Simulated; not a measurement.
## (AlSb)3(InAs)1 [001] superlattice, started as zinc blende: from the cell to its phonons

Task: relax (AlSb)3(InAs)1 [001] superlattice, started as zinc blende, then find its harmonic phonons.

Method: DFT PBEsol, scalar-relativistic, plane waves, PAW.

The structure was built from a prototype and need not be the compound's stable phase.

## 1. Starting point

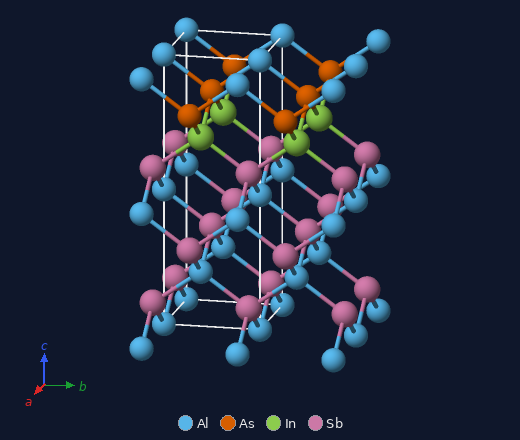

Start, viewed slightly off an axis; aluminium blue, arsenic orange, indium green, antimony pink. 2×2×1 cells are drawn. Some periodic images of atoms are drawn too.

## 2. Rough relaxation

A rough relaxation comes first, because large forces or stress need no tight tolerances yet.

The input, input.yaml:

```yaml
crystal:
  lattice:
    - [3.06, 3.06, 0.0]
    - [-3.06, 3.06, 0.0]
    - [0.0, 0.0, 12.24]
  atoms:
    - { symbol: Al, position: [0.0, 0.0, 0.0] }
    - { symbol: Al, position: [0.5, 0.5, 0.25] }
    - { symbol: Al, position: [0.0, 0.0, 0.5] }
    - { symbol: As, position: [0.0, 0.5, 0.875] }
    - { symbol: In, position: [0.5, 0.5, 0.75] }
    - { symbol: Sb, position: [0.5, 0.0, 0.125] }
    - { symbol: Sb, position: [0.0, 0.5, 0.375] }
    - { symbol: Sb, position: [0.5, 0.0, 0.625] }
kpoints:
  mp_grid: { grid: [6, 6, 2] }
hamiltonian:
  xc: pbesol
scf:
  occupations: { method: gaussian, width: 0.1 }
output:
  forces: true
  stress: true
  eigenvalues: true
relax:
  adjacent_minimum: "off"
  f_tol: 0.05
  max_steps: 80
  cell: { stress_tol: 0.5 }
```

The run is started by

```console
dft run input.yaml --threads 4 --pin off --max-ram 14336MiB --backend cpu --events-out ev --progress --plain --runs-dir out
```

Numbers of over 12 decimals in the logs are rounded to 6 here.

The log of the run:

```text
The last accepted step is kept in <dir> (removed where the run ends without a failure and the disk answers)
Engine: dft, aarch64-unknown-linux-gnu
Pseudopotentials: kind: paw
Pseudopotential: Al, paw, valence charge 3, recommended cutoff 420 eV (normal), Al.paw
Pseudopotential: As, paw, valence charge 15, recommended cutoff 420 eV (normal), As.paw
[...]
- [-3.067081, 3.067081, 0]
    - [0, 0, 12.217848]
  atoms:
    - { symbol: Al, position: [0, 0, -0.00629739] }
    - { symbol: Al, position: [0.5, 0.5, 0.244890] }
    - { symbol: Al, position: [0, 0, 0.497482] }
    - { symbol: As, position: [0, 0.500000, 0.888421] }
    - { symbol: In, position: [0.5, 0.5, 0.764172] }
    - { symbol: Sb, position: [0.500000, 0, 0.118724] }
    - { symbol: Sb, position: [0, 0.500000, 0.370855] }
    - { symbol: Sb, position: [0.500000, 0, 0.621754] }
[key lines of the parts left out:]
SCF converged after 4 iterations
Free energy (F): -31137.473487 eV
Fermi energy:    6.878969 eV
P = ⅓ Tr σ = -0.0018 GPa (-0.018 kbar)
```

The job ended after 41 s (4 threads of Arm Neoverse V2, shared host; peak memory 0.72 GiB; 2.6 min of CPU time).

The steps of the relaxation:

```tsv
step	energy less that of the first step (eV)	largest force component (eV/Å)	pressure (GPa)	volume (Å³)
1	0.0000	1.3590	0.82	229.22
2	-0.2123	0.7693	-0.47	232.43
3	-0.2662	0.1671	-0.14	230.93
4	-0.2711	0.0296	0.00	230.35
5*	-0.2713	0.0296	0.00	230.35
```

Relaxation steps marked * repeat the geometry before them on a plane-wave basis chosen anew for their cell, so energy and pressure can jump there.

The run keeps the 4 symmetry operations that it works with, so distortions that break them were not tested.

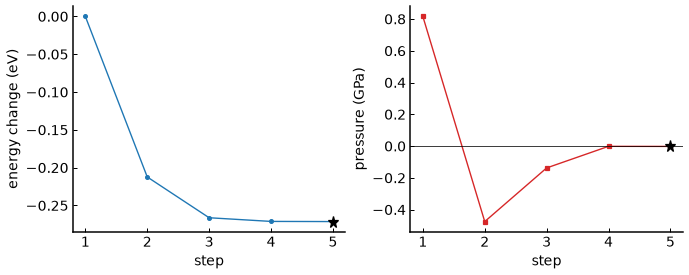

Energy and pressure along the relaxation. Stars mark steps on a basis chosen anew.

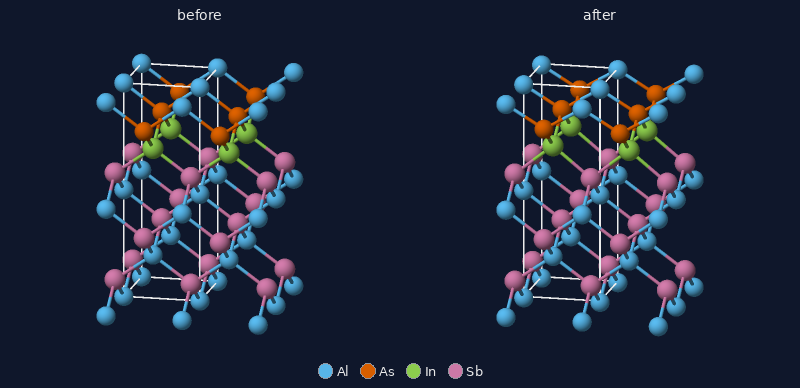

Before and after, at one scale.

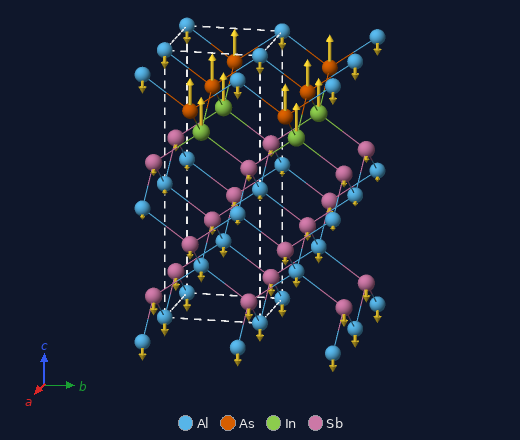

Displacements in the relaxation, exaggerated, measured against the changing cell; the longest in the cell stands for 0.17 Å. 2×2×1 cells are drawn. Some periodic images of atoms are drawn too.

```tsv
conventional cell, symmetrised	before	after	change
a (Å)	4.327	4.338	+0.2 %
b (Å)	4.327	4.347	+0.4 %
c (Å)	12.240	12.218	-0.2 %
volume (Å³/atom)	28.65	28.79	+0.5 %
```

The atoms that moved most (Å, as changes of fractional coordinates times the final cell):

```tsv
atom	dx	dy	dz	length
In5	0.000	0.000	0.173	0.173
As4	0.000	0.000	0.164	0.164
Al1	0.000	0.000	-0.077	0.077
Sb6	0.000	0.000	-0.077	0.077
Al2	0.000	0.000	-0.062	0.062
Sb7	0.000	0.000	-0.051	0.051
Sb8	0.000	0.000	-0.040	0.040
Al3	0.000	0.000	-0.031	0.031
```

Numbers from this step:

* pressure: -0.001809 GPa
* volume per atom: 28.79 Å³
* gap on the k-mesh: 0.6745 eV
* direct gap on mesh: 0.6745 eV

In this step the volume went from 28.65 to 28.79 Å³/atom.

## 3. Relaxation

The cell and atoms are relaxed, since residual forces and stress would shift the frequencies.

The input, input.yaml:

```yaml
crystal:
  lattice:
    - [3.0735428681, 3.0735428681, 0.0]
    - [-3.0670813147, 3.0670813147, 0.0]
    - [0.0, 0.0, 12.2178478197]
  atoms:
    - { symbol: Al, position: [0.0, 0.0, -0.006297393] }
    - { symbol: Al, position: [0.5, 0.5, 0.2448895368] }
    - { symbol: Al, position: [0.0, 0.0, 0.497482378] }
    - { symbol: As, position: [0.0, 0.5, 0.888421275] }
    - { symbol: In, position: [0.5, 0.5, 0.7641716484] }
    - { symbol: Sb, position: [0.5, 0.0, 0.1187240733] }
    - { symbol: Sb, position: [0.0, 0.5, 0.3708547304] }
    - { symbol: Sb, position: [0.5, 0.0, 0.6217537511] }
kpoints:
  mp_grid: { grid: [6, 6, 2] }
hamiltonian:
  xc: pbesol
scf:
  occupations: { method: gaussian, width: 0.02 }
output:
  forces: true
  stress: true
  eigenvalues: true
  write_density: true
  write_potential: true
  elf: true
  volumetric_format: npy
relax:
  adjacent_minimum: "off"
  f_tol: 0.005
  max_steps: 80
  cell: { stress_tol: 0.05 }
```

The log of the run:

```text
[...]
Crystal: 8 atoms, lattice volume = 230.351 Å³
Basis set: ecut = 420 eV, 4505 PW (Γ), exchange–correlation on 60×60×180 points (8 copies of the dense FFT grid, shifted against one another)
Bands: 50, of which v1, the nominal top of the filled ones, is band 41 counted from 1 (40 counted from 0)
Symmetry: 4 space group operations
[...]
k-points: 32 of 72
[...]
SCF iter   1: F=—  HF=-31137.486493 eV  |F-HF|=—  |Δ(HF+E_count)|=         —  Δρ=3.14e-3  dr2=3.69e-2  ethr=1.77e-3  ⟨swp⟩=7.7  Hψ=6770  notcnv=0  defer=1
[...]
SCF iter   9: F=-31137.473487 eV  HF=-31137.473487 eV  |F-HF|=2.51e-9  |Δ(HF+E_count)|=   6.79e-8  Δρ=1.55e-6  dr2=9.04e-9  ethr=1.22e-10  ⟨swp⟩=15.4  Hψ=11013  notcnv=0
SCF 1 converged in 9 iterations: F = -31137.473487 eV  dr2 = 9.04e-9
[...]
relax step   1: F+E_penalty+E_count = -31137.47348656 eV  Δ(F+E_penalty+E_count) = +0.000e0 eV  max|allowed force component| = 2.955e-2 eV/Å  Δτ_max = 0.0000 Å  P = -0.002 GPa  Ω = 230.351 Å³  (9 SCF iters, dr2 threshold 1.00e-7 eV, accepted)
Crystal: 8 atoms, lattice volume = 230.361 Å³
Basis set: ecut = 420 eV, 4497 PW (Γ), exchange–correlation on 60×60×180 points (8 copies of the dense FFT grid, shifted against one another)
[...]
SCF iter   5: F=-31137.473687 eV  HF=-31137.473687 eV  |F-HF|=6.55e-9  |Δ(HF+E_count)|=   1.64e-8  Δρ=3.53e-6  dr2=3.92e-8  ethr=7.22e-11  ⟨swp⟩=11.0  Hψ=11424  notcnv=0
SCF 2 converged in 5 iterations: F = -31137.473687 eV  dr2 = 3.92e-8
relax step   2: F+E_penalty+E_count = -31137.47368702 eV  Δ(F+E_penalty+E_count) = -2.005e-4 eV  max|allowed force component| = 2.410e-2 eV/Å  Δτ_max = 0.0060 Å  P = -0.003 GPa  Ω = 230.361 Å³  energy of the carried Pulay correction = -2.111e-6 eV  (5 SCF iters, dr2 threshold 5.92e-8 eV, accepted)
Crystal: 8 atoms, lattice volume = 230.354 Å³
[...]
SCF iter   5: F=-31137.473798 eV  HF=-31137.473798 eV  |F-HF|=3.44e-9  |Δ(HF+E_count)|=   1.99e-9  Δρ=1.89e-6  dr2=9.89e-9  ethr=4.43e-11  ⟨swp⟩=9.3  Hψ=10175  notcnv=0
SCF 3 converged in 5 iterations: F = -31137.473798 eV  dr2 = 9.89e-9
relax step   3: F+E_penalty+E_count = -31137.47379829 eV  Δ(F+E_penalty+E_count) = -1.113e-4 eV  max|allowed force component| = 2.220e-3 eV/Å  Δτ_max = 0.0035 Å  P = -0.003 GPa  Ω = 230.354 Å³  energy of the carried Pulay correction = -7.661e-7 eV  (5 SCF iters, dr2 threshold 3.63e-8 eV, accepted)
[...]
SCF iter   6: F=-31137.473796 eV  HF=-31137.473796 eV  |F-HF|=3.64e-12  |Δ(HF+E_count)|=  4.73e-11  Δρ=5.99e-8  dr2=1.42e-11  ethr=1.00e-12  ⟨swp⟩=6.0  Hψ=6731  notcnv=0
SCF 4 converged in 6 iterations: F = -31137.473796 eV  dr2 = 1.42e-11
relax step   4: F+E_penalty+E_count = -31137.47379609 eV  Δ(F+E_penalty+E_count) = +2.203e-6 eV  max|allowed force component| = 2.218e-3 eV/Å  Δτ_max = 0.0000 Å  P = -0.003 GPa  Ω = 230.354 Å³  stress off target by 6.27e-3 GPa  SCF on the basis re-selected at this cell (its energy is not comparable with the rows above)  (6 SCF iters)
basis re-selected at this cell: Δ(F+E_penalty+E_count) = +2.203e-6 eV, ΔP = +0.000 GPa vs the last step (what re-selecting the basis moved, of the pressure what is left beyond the Pulay correction that the steps carried, after the strain that the cell walked since its last selection, with what the two solves' SCF thresholds leave and, on support functions, any second-order correction that the steps lacked; it is no m [...]
SCF converged after 6 iterations
Free energy (F): -31137.473796 eV
[...]
Internal energy: -31137.473796 eV  (E = F + TS)
E sigma→0 (E₀):  -31137.473796 eV
Fermi energy:    6.884892 eV
[...]
--- Forces (eV/Å), atoms counted from 1 ---
  atom   1  Al     0.00000000     0.00000000     0.00221775
  atom   2  Al     0.00000000     0.00000000     0.00110902
  atom   3  Al    -0.00000000    -0.00000000    -0.00045366
  atom   4  As    -0.00000000    -0.00000000    -0.00137416
  atom   5  In    -0.00000000    -0.00000000    -0.00185129
  atom   6  Sb     0.00000000     0.00000000     0.00077681
  atom   7  Sb    -0.00000000    -0.00000000    -0.00016244
  atom   8  Sb    -0.00000000    -0.00000000    -0.00026211
  max |Σ_I F_I| component: 7.24e-8 eV/Å
--- Stress (GPa, compression-positive) ---
       -0.002702      -0.003570       0.000000
       -0.003570      -0.002702      -0.000000
        0.000000      -0.000000      -0.004216
  P = ⅓ Tr σ = -0.0032 GPa (-0.032 kbar)
--- Band table (eV; the first three rows and the last of 32) ---
  k-point 0: bands = [... 37 lower, 5.3419, 6.3156, 6.4236, 6.5527, 7.2171, 7.7556, 7.8765, 8.1141, ... 5 higher]
  k-point 1: bands = [... 37 lower, 5.7388, 5.8003, 5.9562, 6.2356, 7.5377, 7.7199, 8.1778, 8.4854, ... 5 higher]
  k-point 2: bands = [... 37 lower, 5.2168, 5.2290, 5.8618, 6.3363, 7.8218, 8.3174, 8.6406, 8.7806, ... 5 higher]
  k-point 31: bands = [... 37 lower, 3.8795, 3.8920, 3.9562, 4.0064, 8.5178, 8.5532, 8.5697, 8.5736, ... 5 higher]
--- Relaxed structure (3 steps of the walk, 3 accepted, 1 SCFs on fresh bases) ---
[...]
cell:  # Å, volume = 230.3545 Å³
    - [3.075320, 3.075320, 0]
    - [-3.061278, 3.061278, 0]
    - [0, 0, 12.234145]
  atoms:
    - { symbol: Al, position: [0, 0, -0.00621189] }
    - { symbol: Al, position: [0.500000, 0.500000, 0.244999] }
    - { symbol: Al, position: [0, 0, 0.497449] }
    - { symbol: As, position: [0, 0.5, 0.888519] }
    - { symbol: In, position: [0.500000, 0.500000, 0.764092] }
    - { symbol: Sb, position: [0.5, 0, 0.118789] }
    - { symbol: Sb, position: [0, 0.5, 0.370810] }
    - { symbol: Sb, position: [0.5, 0, 0.621554] }
```

Elapsed: 37 s, on 4 threads; peak memory 0.73 GiB.

The steps of the relaxation:

```tsv
step	energy less that of the first step (eV)	largest force component (eV/Å)	pressure (GPa)	volume (Å³)
1	0.0000	0.0296	0.00	230.35
2	-0.0002	0.0241	0.00	230.36
3	-0.0003	0.0022	0.00	230.35
4*	-0.0003	0.0022	0.00	230.35
```

Relaxation steps marked * repeat the geometry before them on a plane-wave basis chosen anew for their cell, so energy and pressure can jump there.

The run keeps the 4 symmetry operations that it works with, so distortions that break them were not tested.

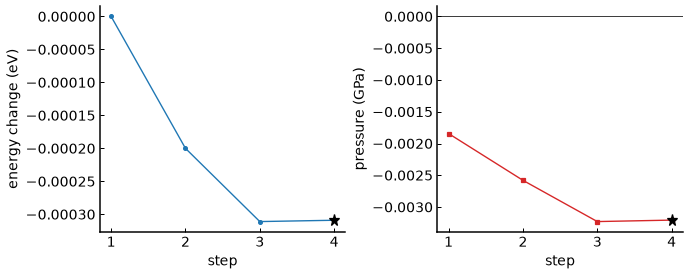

Energy and pressure along the relaxation. Stars mark steps on a basis chosen anew.

```tsv
conventional cell, symmetrised	before	after	change
a (Å)	4.338	4.329	-0.2 %
b (Å)	4.347	4.349	+0.1 %
c (Å)	12.218	12.234	+0.1 %
volume (Å³/atom)	28.79	28.79	+0.0 %
```

This step gave:

```
pressure           : -0.003206 GPa
gap on the k-mesh  : 0.6644 eV
direct gap on mesh : 0.6644 eV
```

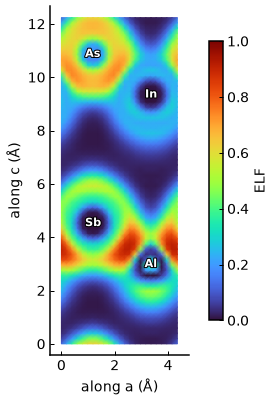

ELF in the ac plane at fractional y = 0.500, with atoms of Al and As and In and Sb within 0.2 Å of it. It is the smooth field of the valence electrons, not physical close to the nuclei. The map starts off the cell's origin, so that atoms lie inside it.

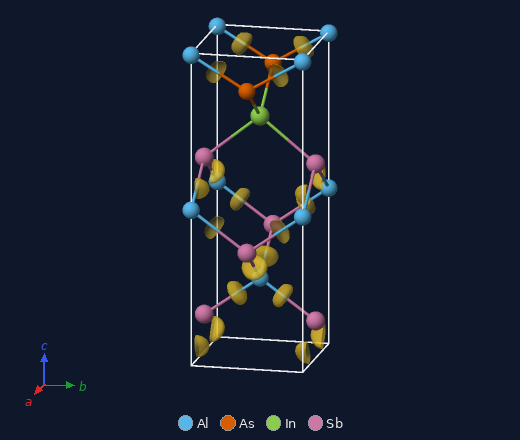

Surface of ELF = 0.84.

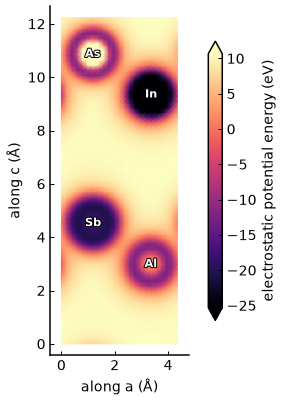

Electrostatic potential energy in the ac plane at fractional y = 0.500, with atoms of Al and As and In and Sb within 0.2 Å of it. With pseudopotentials it is smooth inside the atoms' cores, unlike the true potential. The map starts off the cell's origin, so that atoms lie inside it.

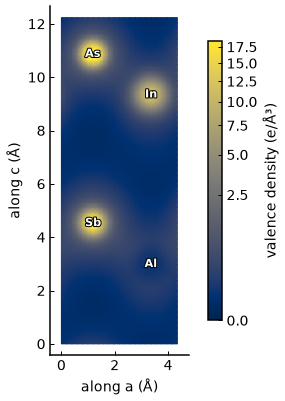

Valence density in the ac plane at fractional y = 0.500, with atoms of Al and As and In and Sb within 0.2 Å of it. It is the smooth field of the valence electrons, not physical close to the nuclei. The map starts off the cell's origin, so that atoms lie inside it. The colour scale is stretched toward low values.

In this step the volume went from 28.79 to 28.79 Å³/atom.

## 4. Tight relaxation

Phonons need a cell at rest on their own settings, so the relaxation is repeated with tight tolerances on forces and stress, using the mesh and the filling of the phonon run that follows.

The input, input.yaml:

```yaml
crystal:
  lattice:
    - [3.0753197214, 3.0753197214, 0.0]
    - [-3.0612782624, 3.0612782624, 0.0]
    - [0.0, 0.0, 12.2341448105]
  atoms:
    - { symbol: Al, position: [0.0, 0.0, -0.0062118922] }
    - { symbol: Al, position: [0.5, 0.5, 0.2449987152] }
    - { symbol: Al, position: [0.0, 0.0, 0.4974494366] }
    - { symbol: As, position: [0.0, 0.5, 0.8885194028] }
    - { symbol: In, position: [0.5, 0.5, 0.7640916341] }
    - { symbol: Sb, position: [0.5, 0.0, 0.1187887385] }
    - { symbol: Sb, position: [0.0, 0.5, 0.370810092] }
    - { symbol: Sb, position: [0.5, 0.0, 0.621553873] }
kpoints:
  mp_grid: { grid: [8, 8, 2] }
hamiltonian:
  xc: pbesol
scf:
  occupations: { method: fixed }
output:
  forces: true
  stress: true
  eigenvalues: true
relax:
  adjacent_minimum: "off"
  f_tol: 0.001
  max_steps: 60
  cell: { stress_tol: 0.01 }
```

The log of the run:

```text
[...]
Crystal: 8 atoms, lattice volume = 230.354 Å³
Basis set: ecut = 420 eV, 4497 PW (Γ), exchange–correlation on 60×60×180 points (8 copies of the dense FFT grid, shifted against one another)
Bands: 50, of which v1, the nominal top of the filled ones, is band 41 counted from 1 (40 counted from 0)
Symmetry: 4 space group operations
[...]
k-points: 50 of 128
[...]
- [0.0, 0.0, 12.257072]
  atoms:
    - { symbol: Al, position: [0, 0, -0.00619307] }
    - { symbol: Al, position: [0.500000, 0.500000, 0.245032] }
    - { symbol: Al, position: [0, 0, 0.497453] }
    - { symbol: As, position: [0.0, 0.500000, 0.888440] }
    - { symbol: In, position: [0.500000, 0.500000, 0.764036] }
    - { symbol: Sb, position: [0.5, 0.0, 0.118835] }
    - { symbol: Sb, position: [0.0, 0.500000, 0.370826] }
    - { symbol: Sb, position: [0.5, 0.0, 0.621570] }
[key lines of the parts left out:]
SCF converged after 5 iterations
Free energy (F): -31137.493417 eV
Fermi energy:    6.555049 eV
P = ⅓ Tr σ = 0.0000 GPa (0.000 kbar)
```

It took 62 s on 4 threads; peak memory 0.85 GiB; 4.1 min of CPU time.

Relaxation path:

```tsv
step	energy less that of the first step (eV)	largest force component (eV/Å)	pressure (GPa)	volume (Å³)
1	0.0000	0.0035	0.00	230.35
2	-0.0001	0.0052	0.00	230.35
3	-0.0001	0.0078	0.00	230.37
4	-0.0001	0.0002	0.00	230.36
5*	-0.0001	0.0002	0.00	230.36
```

Relaxation steps marked * repeat the geometry before them on a plane-wave basis chosen anew for their cell, so energy and pressure can jump there. Relaxation step 3 was tried and not accepted.

Forces are held to the 4 operations that the run works with; a distortion that breaks them can't arise in this run.

```tsv
conventional cell, symmetrised	before	after	change
a (Å)	4.329	4.325	-0.1 %
b (Å)	4.349	4.345	-0.1 %
c (Å)	12.234	12.257	+0.2 %
volume (Å³/atom)	28.79	28.80	+0.0 %
```

Numbers from this step:

- pressure: 4.17e-5 GPa
- gap on the k-mesh: 0.6608 eV
- volume per atom: 28.80 Å³
- direct gap on mesh: 0.6608 eV

The largest force component left is 0.20 meV/Å and the pressure is 0.000 GPa, within the tolerances set. The cell now holds 28.80 Å³/atom.

(Continued in part 2 of 2.)

[Logs are printed without paths, hosts, clocks, repeated set-up lines and the standing remarks that a program may print on its own settings, such as how far it seeks lower states.]

[Hosts, paths, dates, database ids (printed as entryN), source tags and the programs' standing remarks are cut or masked in the printed files.]
